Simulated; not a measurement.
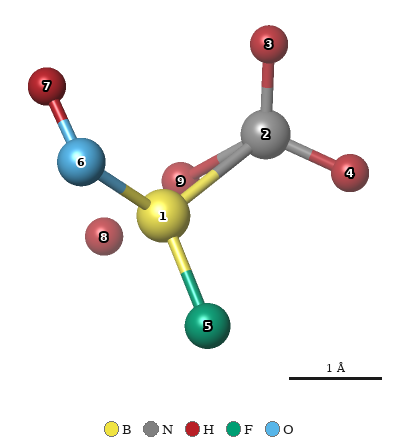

Figure 1. The structure as given in the input (ball-and-stick view, seen at a tilt; atoms are numbered from 1 in the order of the input).

**Run report: BNH$_{5}$OF, molecular dynamics (part 1 of 5)**

BNH$_{5}$OF, computed with RKS PBE0-D4/def2-SVP.

It belongs to a series of runs on one base structure; here: dynamics from the highest image of the converged band. Figures and captions count atoms from 1; the log counts them from 0 in places.

Log:
```
Engine: dft, x86_64-unknown-linux-gnu
Functional definition: PBE0
  parameter a = 0.25
  parameter kappa = 0.804
  parameter beta = 0.06672455060314922
  exchange = (1 - a)*pbe_x(kappa = kappa, mu = beta*pi^2/3) + a*exact_x
  correlation = pbe_c(beta = beta)
881 factors; integrals over basis functions are off by at most 4.4e-4 eV
mean field evaluation 1: about -6993.7620 eV, gradient 6.1e1 eV
mean field evaluation 2: about -6988.2680 eV, gradient 8.1e1 eV
mean field evaluation 4: about -7000.4797 eV, gradient 2.5e0 eV
mean field evaluation 8: about -7000.5362 eV, gradient 1.3e-1 eV
mean field -7000.53622762 eV, -257.2649612310 hartree, gradient 1.7e-5 eV, S^2 0.000000; 0 other end points of the search recorded, 0 dependent functions left out
the calculation of the forces begins
reference -7000.53624965 eV, -257.2649620408 hartree; 17, 17 occupied and 64, 64 virtual orbitals, 881 factors
md step     0: t =     0.00 fs  T =   300.0 K  F+E_penalty+E_count = -7000.63468131 eV  E_kin = 0.271446 eV  conserved = -7000.36323531 eV  (25 SCF iters)
these checks for a lower state are left out or cut short: starts, cluster_reference, orbital_swaps, neighbouring_geometries, increment
881 factors; integrals over basis functions are off by at most 4.5e-4 eV
mean field evaluation 16: about -7000.4805 eV, gradient 1.0e0 eV
mean field -7000.53057689 eV, -257.2647535708 hartree, gradient 9.1e-6 eV, S^2 0.000000; 0 other end points of the search recorded, 0 dependent functions left out
the calculation of the forces begins
reference -7000.53059901 eV, -257.2647543835 hartree; 17, 17 occupied and 64, 64 virtual orbitals, 881 factors
md step     1: t =     0.50 fs  T =   294.6 K  F+E_penalty+E_count = -7000.62970205 eV  E_kin = 0.266560 eV  conserved = -7000.36314243 eV  (31 SCF iters, 3 dispersion substeps)
[... from here on the SCF iterations and repeated set-up lines of each step are left out, up to the last step ...]
md step     2: t =     1.00 fs  T =   279.9 K  F+E_penalty+E_count = -7000.61619412 eV  E_kin = 0.253290 eV  conserved = -7000.36290381 eV  (31 SCF iters, 3 dispersion substeps)
md step     3: t =     1.50 fs  T =   260.0 K  F+E_penalty+E_count = -7000.59786767 eV  E_kin = 0.235244 eV  conserved = -7000.36262344 eV  (31 SCF iters, 3 dispersion substeps)
md step     4: t =     2.00 fs  T =   239.5 K  F+E_penalty+E_count = -7000.57908492 eV  E_kin = 0.216661 eV  conserved = -7000.36242405 eV  (31 SCF iters, 3 dispersion substeps)
md step     5: t =     2.50 fs  T =   221.7 K  F+E_penalty+E_count = -7000.56296768 eV  E_kin = 0.200592 eV  conserved = -7000.36237532 eV  (31 SCF iters, 3 dispersion substeps)
md step     6: t =     3.00 fs  T =   207.6 K  F+E_penalty+E_count = -7000.55032057 eV  E_kin = 0.187866 eV  conserved = -7000.36245505 eV  (31 SCF iters, 3 dispersion substeps)
md step     7: t =     3.50 fs  T =   196.0 K  F+E_penalty+E_count = -7000.53994582 eV  E_kin = 0.177370 eV  conserved = -7000.36257580 eV  (30 SCF iters, 3 dispersion substeps)
md step     8: t =     4.00 fs  T =   184.9 K  F+E_penalty+E_count = -7000.52996605 eV  E_kin = 0.167318 eV  conserved = -7000.36264819 eV  (32 SCF iters, 3 dispersion substeps)
md step     9: t =     4.50 fs  T =   173.1 K  F+E_penalty+E_count = -7000.51921533 eV  E_kin = 0.156588 eV  conserved = -7000.36262705 eV  (31 SCF iters, 3 dispersion substeps)
md step    10: t =     5.00 fs  T =   160.8 K  F+E_penalty+E_count = -7000.50797684 eV  E_kin = 0.145458 eV  conserved = -7000.36251900 eV  (31 SCF iters, 3 dispersion substeps)
md step    11: t =     5.50 fs  T =   149.8 K  F+E_penalty+E_count = -7000.49790747 eV  E_kin = 0.135540 eV  conserved = -7000.36236746 eV  (31 SCF iters, 3 dispersion substeps)
md step    12: t =     6.00 fs  T =   142.7 K  F+E_penalty+E_count = -7000.49135693 eV  E_kin = 0.129122 eV  conserved = -7000.36223500 eV  (31 SCF iters, 3 dispersion substeps)
md step    13: t =     6.50 fs  T =   141.7 K  F+E_penalty+E_count = -7000.49037409 eV  E_kin = 0.128190 eV  conserved = -7000.36218448 eV  (31 SCF iters, 3 dispersion substeps)
md step    14: t =     7.00 fs  T =   147.5 K  F+E_penalty+E_count = -7000.49572167 eV  E_kin = 0.133467 eV  conserved = -7000.36225506 eV  (30 SCF iters, 3 dispersion substeps)
md step    15: t =     7.50 fs  T =   159.0 K  F+E_penalty+E_count = -7000.50629294 eV  E_kin = 0.143857 eV  conserved = -7000.36243611 eV  (32 SCF iters, 3 dispersion substeps)
md step    16: t =     8.00 fs  T =   173.1 K  F+E_penalty+E_count = -7000.51931458 eV  E_kin = 0.156655 eV  conserved = -7000.36265927 eV  (26 SCF iters, 3 dispersion substeps)
md step    17: t =     8.50 fs  T =   186.3 K  F+E_penalty+E_count = -7000.53142855 eV  E_kin = 0.168604 eV  conserved = -7000.36282462 eV  (30 SCF iters, 3 dispersion substeps)
md step    18: t =     9.00 fs  T =   196.0 K  F+E_penalty+E_count = -7000.54023141 eV  E_kin = 0.177377 eV  conserved = -7000.36285486 eV  (30 SCF iters, 3 dispersion substeps)
md step    19: t =     9.50 fs  T =   201.9 K  F+E_penalty+E_count = -7000.54544736 eV  E_kin = 0.182703 eV  conserved = -7000.36274452 eV  (30 SCF iters, 3 dispersion substeps)
md step    20: t =    10.00 fs  T =   206.1 K  F+E_penalty+E_count = -7000.54900458 eV  E_kin = 0.186439 eV  conserved = -7000.36256559 eV  (30 SCF iters, 3 dispersion substeps)
md step    21: t =    10.50 fs  T =   211.7 K  F+E_penalty+E_count = -7000.55395379 eV  E_kin = 0.191538 eV  conserved = -7000.36241553 eV  (30 SCF iters, 3 dispersion substeps)
md step    22: t =    11.00 fs  T =   221.8 K  F+E_penalty+E_count = -7000.56300592 eV  E_kin = 0.200660 eV  conserved = -7000.36234571 eV  (30 SCF iters, 3 dispersion substeps)
md step    23: t =    11.50 fs  T =   238.1 K  F+E_penalty+E_count = -7000.57774272 eV  E_kin = 0.215412 eV  conserved = -7000.36233093 eV  (30 SCF iters, 3 dispersion substeps)
md step    24: t =    12.00 fs  T =   261.5 K  F+E_penalty+E_count = -7000.59894776 eV  E_kin = 0.236645 eV  conserved = -7000.36230296 eV  (30 SCF iters, 3 dispersion substeps)
md step    25: t =    12.50 fs  T =   293.3 K  F+E_penalty+E_count = -7000.62757254 eV  E_kin = 0.265361 eV  conserved = -7000.36221167 eV  (30 SCF iters, 3 dispersion substeps)
md step    26: t =    13.00 fs  T =   335.3 K  F+E_penalty+E_count = -7000.66546621 eV  E_kin = 0.303405 eV  conserved = -7000.36206073 eV  (30 SCF iters, 3 dispersion substeps)
md step    27: t =    13.50 fs  T =   390.7 K  F+E_penalty+E_count = -7000.71538061 eV  E_kin = 0.353475 eV  conserved = -7000.36190585 eV  (30 SCF iters, 3 dispersion substeps)
md step    28: t =    14.00 fs  T =   462.4 K  F+E_penalty+E_count = -7000.78026454 eV  E_kin = 0.418429 eV  conserved = -7000.36183572 eV  (30 SCF iters, 3 dispersion substeps)
md step    29: t =    14.50 fs  T =   552.5 K  F+E_penalty+E_count = -7000.86186009 eV  E_kin = 0.499921 eV  conserved = -7000.36193953 eV  (30 SCF iters, 3 dispersion substeps)
md step    30: t =    15.00 fs  T =   659.6 K  F+E_penalty+E_count = -7000.95903844 eV  E_kin = 0.596779 eV  conserved = -7000.36225965 eV  (30 SCF iters, 3 dispersion substeps)
md step    31: t =    15.50 fs  T =   778.5 K  F+E_penalty+E_count = -7001.06715123 eV  E_kin = 0.704382 eV  conserved = -7000.36276941 eV  (30 SCF iters, 3 dispersion substeps)
md step    32: t =    16.00 fs  T =   901.1 K  F+E_penalty+E_count = -7001.17873001 eV  E_kin = 0.815342 eV  conserved = -7000.36338850 eV  (30 SCF iters, 3 dispersion substeps)
md step    33: t =    16.50 fs  T =  1017.8 K  F+E_penalty+E_count = -7001.28496196 eV  E_kin = 0.920970 eV  conserved = -7000.36399171 eV  (30 SCF iters, 3 dispersion substeps)
md step    34: t =    17.00 fs  T =  1119.8 K  F+E_penalty+E_count = -7001.37766149 eV  E_kin = 1.013223 eV  conserved = -7000.36443878 eV  (25 SCF iters, 3 dispersion substeps)
md step    35: t =    17.50 fs  T =  1201.0 K  F+E_penalty+E_count = -7001.45130360 eV  E_kin = 1.086670 eV  conserved = -7000.36463330 eV  (30 SCF iters, 3 dispersion substeps)
md step    36: t =    18.00 fs  T =  1259.9 K  F+E_penalty+E_count = -7001.50446851 eV  E_kin = 1.139951 eV  conserved = -7000.36451737 eV  (30 SCF iters, 3 dispersion substeps)
md step    37: t =    18.50 fs  T =  1300.1 K  F+E_penalty+E_count = -7001.54045688 eV  E_kin = 1.176333 eV  conserved = -7000.36412382 eV  (30 SCF iters, 3 dispersion substeps)
md step    38: t =    19.00 fs  T =  1329.5 K  F+E_penalty+E_count = -7001.56656977 eV  E_kin = 1.202991 eV  conserved = -7000.36357862 eV  (30 SCF iters, 3 dispersion substeps)
md step    39: t =    19.50 fs  T =  1358.2 K  F+E_penalty+E_count = -7001.59201875 eV  E_kin = 1.228948 eV  conserved = -7000.36307044 eV  (30 SCF iters, 3 dispersion substeps)
md step    40: t =    20.00 fs  T =  1394.9 K  F+E_penalty+E_count = -7001.62494878 eV  E_kin = 1.262143 eV  conserved = -7000.36280563 eV  (30 SCF iters, 3 dispersion substeps)
md step    41: t =    20.50 fs  T =  1443.9 K  F+E_penalty+E_count = -7001.66941330 eV  E_kin = 1.306512 eV  conserved = -7000.36290115 eV  (30 SCF iters, 3 dispersion substeps)
md step    42: t =    21.00 fs  T =  1503.5 K  F+E_penalty+E_count = -7001.72373464 eV  E_kin = 1.360424 eV  conserved = -7000.36331107 eV  (30 SCF iters, 3 dispersion substeps)
md step    43: t =    21.50 fs  T =  1566.5 K  F+E_penalty+E_count = -7001.78122956 eV  E_kin = 1.417376 eV  conserved = -7000.36385388 eV  (29 SCF iters, 3 dispersion substeps)
md step    44: t =    22.00 fs  T =  1623.1 K  F+E_penalty+E_count = -7001.83292678 eV  E_kin = 1.468610 eV  conserved = -7000.36431652 eV  (30 SCF iters, 3 dispersion substeps)
md step    45: t =    22.50 fs  T =  1664.7 K  F+E_penalty+E_count = -7001.87079226 eV  E_kin = 1.506234 eV  conserved = -7000.36455854 eV  (30 SCF iters, 3 dispersion substeps)
md step    46: t =    23.00 fs  T =  1685.9 K  F+E_penalty+E_count = -7001.88994989 eV  E_kin = 1.525400 eV  conserved = -7000.36454995 eV  (29 SCF iters, 3 dispersion substeps)
md step    47: t =    23.50 fs  T =  1685.4 K  F+E_penalty+E_count = -7001.88931462 eV  E_kin = 1.524974 eV  conserved = -7000.36434037 eV  (30 SCF iters, 3 dispersion substeps)
md step    48: t =    24.00 fs  T =  1665.5 K  F+E_penalty+E_count = -7001.87100664 eV  E_kin = 1.506995 eV  conserved = -7000.36401131 eV  (30 SCF iters, 3 dispersion substeps)
md step    49: t =    24.50 fs  T =  1630.8 K  F+E_penalty+E_count = -7001.83922964 eV  E_kin = 1.475591 eV  conserved = -7000.36363867 eV  (30 SCF iters, 3 dispersion substeps)
md step    50: t =    25.00 fs  T =  1586.9 K  F+E_penalty+E_count = -7001.79916223 eV  E_kin = 1.435886 eV  conserved = -7000.36327575 eV  (30 SCF iters, 3 dispersion substeps)
md step    51: t =    25.50 fs  T =  1539.7 K  F+E_penalty+E_count = -7001.75612336 eV  E_kin = 1.393169 eV  conserved = -7000.36295466 eV  (26 SCF iters, 3 dispersion substeps)
md step    52: t =    26.00 fs  T =  1494.6 K  F+E_penalty+E_count = -7001.71501483 eV  E_kin = 1.352316 eV  conserved = -7000.36269850 eV  (30 SCF iters, 3 dispersion substeps)
md step    53: t =    26.50 fs  T =  1455.9 K  F+E_penalty+E_count = -7001.67988696 eV  E_kin = 1.317353 eV  conserved = -7000.36253387 eV  (30 SCF iters, 3 dispersion substeps)
md step    54: t =    27.00 fs  T =  1426.8 K  F+E_penalty+E_count = -7001.65347049 eV  E_kin = 1.290981 eV  conserved = -7000.36248990 eV  (30 SCF iters, 3 dispersion substeps)
md step    55: t =    27.50 fs  T =  1408.2 K  F+E_penalty+E_count = -7001.63671416 eV  E_kin = 1.274137 eV  conserved = -7000.36257744 eV  (30 SCF iters, 3 dispersion substeps)
md step    56: t =    28.00 fs  T =  1399.0 K  F+E_penalty+E_count = -7001.62862293 eV  E_kin = 1.265853 eV  conserved = -7000.36277031 eV  (30 SCF iters, 3 dispersion substeps)
md step    57: t =    28.50 fs  T =  1396.6 K  F+E_penalty+E_count = -7001.62665247 eV  E_kin = 1.263639 eV  conserved = -7000.36301352 eV  (30 SCF iters, 3 dispersion substeps)
md step    58: t =    29.00 fs  T =  1397.3 K  F+E_penalty+E_count = -7001.62751936 eV  E_kin = 1.264260 eV  conserved = -7000.36325907 eV  (30 SCF iters, 3 dispersion substeps)
md step    59: t =    29.50 fs  T =  1397.4 K  F+E_penalty+E_count = -7001.62792778 eV  E_kin = 1.264437 eV  conserved = -7000.36349119 eV  (30 SCF iters, 3 dispersion substeps)
md step    60: t =    30.00 fs  T =  1393.8 K  F+E_penalty+E_count = -7001.62484807 eV  E_kin = 1.261134 eV  conserved = -7000.36371386 eV  (30 SCF iters, 3 dispersion substeps)
md step    61: t =    30.50 fs  T =  1383.2 K  F+E_penalty+E_count = -7001.61549852 eV  E_kin = 1.251582 eV  conserved = -7000.36391672 eV  (30 SCF iters, 3 dispersion substeps)
md step    62: t =    31.00 fs  T =  1363.3 K  F+E_penalty+E_count = -7001.59755150 eV  E_kin = 1.233514 eV  conserved = -7000.36403790 eV  (30 SCF iters, 3 dispersion substeps)
md step    63: t =    31.50 fs  T =  1332.9 K  F+E_penalty+E_count = -7001.57003403 eV  E_kin = 1.206061 eV  conserved = -7000.36397288 eV  (30 SCF iters, 3 dispersion substeps)
md step    64: t =    32.00 fs  T =  1294.3 K  F+E_penalty+E_count = -7001.53478497 eV  E_kin = 1.171148 eV  conserved = -7000.36363673 eV  (30 SCF iters, 3 dispersion substeps)
md step    65: t =    32.50 fs  T =  1253.8 K  F+E_penalty+E_count = -7001.49753190 eV  E_kin = 1.134470 eV  conserved = -7000.36306161 eV  (29 SCF iters, 3 dispersion substeps)
md step    66: t =    33.00 fs  T =  1221.0 K  F+E_penalty+E_count = -7001.46720562 eV  E_kin = 1.104754 eV  conserved = -7000.36245185 eV  (30 SCF iters, 3 dispersion substeps)
md step    67: t =    33.50 fs  T =  1205.4 K  F+E_penalty+E_count = -7001.45279411 eV  E_kin = 1.090684 eV  conserved = -7000.36210973 eV  (30 SCF iters, 3 dispersion substeps)
md step    68: t =    34.00 fs  T =  1212.0 K  F+E_penalty+E_count = -7001.45891752 eV  E_kin = 1.096681 eV  conserved = -7000.36223665 eV  (30 SCF iters, 3 dispersion substeps)
md step    69: t =    34.50 fs  T =  1238.0 K  F+E_penalty+E_count = -7001.48296942 eV  E_kin = 1.120193 eV  conserved = -7000.36277635 eV  (26 SCF iters, 3 dispersion substeps)
md step    70: t =    35.00 fs  T =  1273.8 K  F+E_penalty+E_count = -7001.51598633 eV  E_kin = 1.152518 eV  conserved = -7000.36346851 eV  (30 SCF iters, 3 dispersion substeps)
md step    71: t =    35.50 fs  T =  1306.8 K  F+E_penalty+E_count = -7001.54650082 eV  E_kin = 1.182451 eV  conserved = -7000.36405022 eV  (30 SCF iters, 3 dispersion substeps)
md step    72: t =    36.00 fs  T =  1326.4 K  F+E_penalty+E_count = -7001.56456729 eV  E_kin = 1.200174 eV  conserved = -7000.36439320 eV  (30 SCF iters, 3 dispersion substeps)
md step    73: t =    36.50 fs  T =  1325.6 K  F+E_penalty+E_count = -7001.56392687 eV  E_kin = 1.199436 eV  conserved = -7000.36449059 eV  (30 SCF iters, 3 dispersion substeps)
md step    74: t =    37.00 fs  T =  1301.9 K  F+E_penalty+E_count = -7001.54235729 eV  E_kin = 1.177981 eV  conserved = -7000.36437604 eV  (30 SCF iters, 3 dispersion substeps)
md step    75: t =    37.50 fs  T =  1256.8 K  F+E_penalty+E_count = -7001.50126249 eV  E_kin = 1.137180 eV  conserved = -7000.36408273 eV  (29 SCF iters, 3 dispersion substeps)
md step    76: t =    38.00 fs  T =  1195.2 K  F+E_penalty+E_count = -7001.44510816 eV  E_kin = 1.081455 eV  conserved = -7000.36365347 eV  (29 SCF iters, 3 dispersion substeps)
md step    77: t =    38.50 fs  T =  1124.5 K  F+E_penalty+E_count = -7001.38063598 eV  E_kin = 1.017480 eV  conserved = -7000.36315578 eV  (29 SCF iters, 3 dispersion substeps)
md step    78: t =    39.00 fs  T =  1053.3 K  F+E_penalty+E_count = -7001.31570506 eV  E_kin = 0.953026 eV  conserved = -7000.36267871 eV  (30 SCF iters, 3 dispersion substeps)
md step    79: t =    39.50 fs  T =   989.7 K  F+E_penalty+E_count = -7001.25785065 eV  E_kin = 0.895538 eV  conserved = -7000.36231284 eV  (30 SCF iters, 3 dispersion substeps)
md step    80: t =    40.00 fs  T =   940.2 K  F+E_penalty+E_count = -7001.21282737 eV  E_kin = 0.850699 eV  conserved = -7000.36212807 eV  (30 SCF iters, 3 dispersion substeps)
md step    81: t =    40.50 fs  T =   907.7 K  F+E_penalty+E_count = -7001.18346986 eV  E_kin = 0.821313 eV  conserved = -7000.36215725 eV  (30 SCF iters, 3 dispersion substeps)
md step    82: t =    41.00 fs  T =   891.6 K  F+E_penalty+E_count = -7001.16916530 eV  E_kin = 0.806777 eV  conserved = -7000.36238840 eV  (30 SCF iters, 3 dispersion substeps)
md step    83: t =    41.50 fs  T =   887.8 K  F+E_penalty+E_count = -7001.16608886 eV  E_kin = 0.803324 eV  conserved = -7000.36276489 eV  (30 SCF iters, 3 dispersion substeps)
md step    84: t =    42.00 fs  T =   889.7 K  F+E_penalty+E_count = -7001.16818340 eV  E_kin = 0.804989 eV  conserved = -7000.36319419 eV  (30 SCF iters, 3 dispersion substeps)
md step    85: t =    42.50 fs  T =   889.8 K  F+E_penalty+E_count = -7001.16869488 eV  E_kin = 0.805127 eV  conserved = -7000.36356808 eV  (30 SCF iters, 3 dispersion substeps)
md step    86: t =    43.00 fs  T =   882.1 K  F+E_penalty+E_count = -7001.16191675 eV  E_kin = 0.798124 eV  conserved = -7000.36379268 eV  (30 SCF iters, 3 dispersion substeps)
md step    87: t =    43.50 fs  T =   863.0 K  F+E_penalty+E_count = -7001.14468588 eV  E_kin = 0.780871 eV  conserved = -7000.36381446 eV  (25 SCF iters, 3 dispersion substeps)
md step    88: t =    44.00 fs  T =   832.9 K  F+E_penalty+E_count = -7001.11722649 eV  E_kin = 0.753603 eV  conserved = -7000.36362321 eV  (30 SCF iters, 3 dispersion substeps)
md step    89: t =    44.50 fs  T =   795.8 K  F+E_penalty+E_count = -7001.08326846 eV  E_kin = 0.720036 eV  conserved = -7000.36323210 eV  (30 SCF iters, 3 dispersion substeps)
md step    90: t =    45.00 fs  T =   759.3 K  F+E_penalty+E_count = -7001.04968606 eV  E_kin = 0.687004 eV  conserved = -7000.36268220 eV  (30 SCF iters, 3 dispersion substeps)
md step    91: t =    45.50 fs  T =   733.3 K  F+E_penalty+E_count = -7001.02560251 eV  E_kin = 0.663505 eV  conserved = -7000.36209784 eV  (30 SCF iters, 3 dispersion substeps)
md step    92: t =    46.00 fs  T =   727.8 K  F+E_penalty+E_count = -7001.02028044 eV  E_kin = 0.658564 eV  conserved = -7000.36171599 eV  (30 SCF iters, 3 dispersion substeps)
md step    93: t =    46.50 fs  T =   749.1 K  F+E_penalty+E_count = -7001.03955681 eV  E_kin = 0.677782 eV  conserved = -7000.36177486 eV  (30 SCF iters, 3 dispersion substeps)
md step    94: t =    47.00 fs  T =   795.9 K  F+E_penalty+E_count = -7001.08247587 eV  E_kin = 0.720166 eV  conserved = -7000.36231013 eV  (30 SCF iters, 3 dispersion substeps)
md step    95: t =    47.50 fs  T =   859.6 K  F+E_penalty+E_count = -7001.14088693 eV  E_kin = 0.777798 eV  conserved = -7000.36308843 eV  (30 SCF iters, 3 dispersion substeps)
md step    96: t =    48.00 fs  T =   927.3 K  F+E_penalty+E_count = -7001.20285968 eV  E_kin = 0.839084 eV  conserved = -7000.36377575 eV  (30 SCF iters, 3 dispersion substeps)
md step    97: t =    48.50 fs  T =   987.4 K  F+E_penalty+E_count = -7001.25757708 eV  E_kin = 0.893414 eV  conserved = -7000.36416263 eV  (30 SCF iters, 3 dispersion substeps)
md step    98: t =    49.00 fs  T =  1032.6 K  F+E_penalty+E_count = -7001.29852990 eV  E_kin = 0.934288 eV  conserved = -7000.36424142 eV  (30 SCF iters, 3 dispersion substeps)
md step    99: t =    49.50 fs  T =  1060.6 K  F+E_penalty+E_count = -7001.32381948 eV  E_kin = 0.959693 eV  conserved = -7000.36412659 eV  (30 SCF iters, 3 dispersion substeps)
md step   100: t =    50.00 fs  T =  1072.8 K  F+E_penalty+E_count = -7001.33461078 eV  E_kin = 0.970676 eV  conserved = -7000.36393509 eV  (30 SCF iters, 3 dispersion substeps)
md step   101: t =    50.50 fs  T =  1071.7 K  F+E_penalty+E_count = -7001.33344118 eV  E_kin = 0.969722 eV  conserved = -7000.36371955 eV  (30 SCF iters, 3 dispersion substeps)
md step   102: t =    51.00 fs  T =  1060.9 K  F+E_penalty+E_count = -7001.32339503 eV  E_kin = 0.959921 eV  conserved = -7000.36347423 eV  (30 SCF iters, 3 dispersion substeps)
md step   103: t =    51.50 fs  T =  1044.3 K  F+E_penalty+E_count = -7001.30811493 eV  E_kin = 0.944928 eV  conserved = -7000.36318717 eV  (30 SCF iters, 3 dispersion substeps)
md step   104: t =    52.00 fs  T =  1026.8 K  F+E_penalty+E_count = -7001.29192094 eV  E_kin = 0.929031 eV  conserved = -7000.36288974 eV  (26 SCF iters, 3 dispersion substeps)
md step   105: t =    52.50 fs  T =  1013.1 K  F+E_penalty+E_count = -7001.27929348 eV  E_kin = 0.916634 eV  conserved = -7000.36265955 eV  (30 SCF iters, 3 dispersion substeps)
md step   106: t =    53.00 fs  T =  1006.9 K  F+E_penalty+E_count = -7001.27367293 eV  E_kin = 0.911101 eV  conserved = -7000.36257240 eV  (30 SCF iters, 3 dispersion substeps)
md step   107: t =    53.50 fs  T =  1009.8 K  F+E_penalty+E_count = -7001.27629756 eV  E_kin = 0.913644 eV  conserved = -7000.36265332 eV  (30 SCF iters, 3 dispersion substeps)
md step   108: t =    54.00 fs  T =  1020.0 K  F+E_penalty+E_count = -7001.28582383 eV  E_kin = 0.922953 eV  conserved = -7000.36287128 eV  (30 SCF iters, 3 dispersion substeps)
md step   109: t =    54.50 fs  T =  1034.1 K  F+E_penalty+E_count = -7001.29882048 eV  E_kin = 0.935649 eV  conserved = -7000.36317162 eV  (30 SCF iters, 3 dispersion substeps)
md step   110: t =    55.00 fs  T =  1046.8 K  F+E_penalty+E_count = -7001.31065665 eV  E_kin = 0.947152 eV  conserved = -7000.36350429 eV  (30 SCF iters, 3 dispersion substeps)
md step   111: t =    55.50 fs  T =  1052.7 K  F+E_penalty+E_count = -7001.31632652 eV  E_kin = 0.952502 eV  conserved = -7000.36382497 eV  (30 SCF iters, 3 dispersion substeps)
```

The PBE0-D4/def2-SVP dynamics run behind this (9 atoms in its input) took 2.5 min of wall time on 2 threads of Intel Xeon 6975P-C (Granite Rapids), with a peak memory of 0.16 GiB. The command was `dft run input.yaml --threads 2 --pin off --max-ram 3072MiB --backend cpu --events-out ev --progress --plain --runs-dir out`. The host was shared, and the program was a development build.
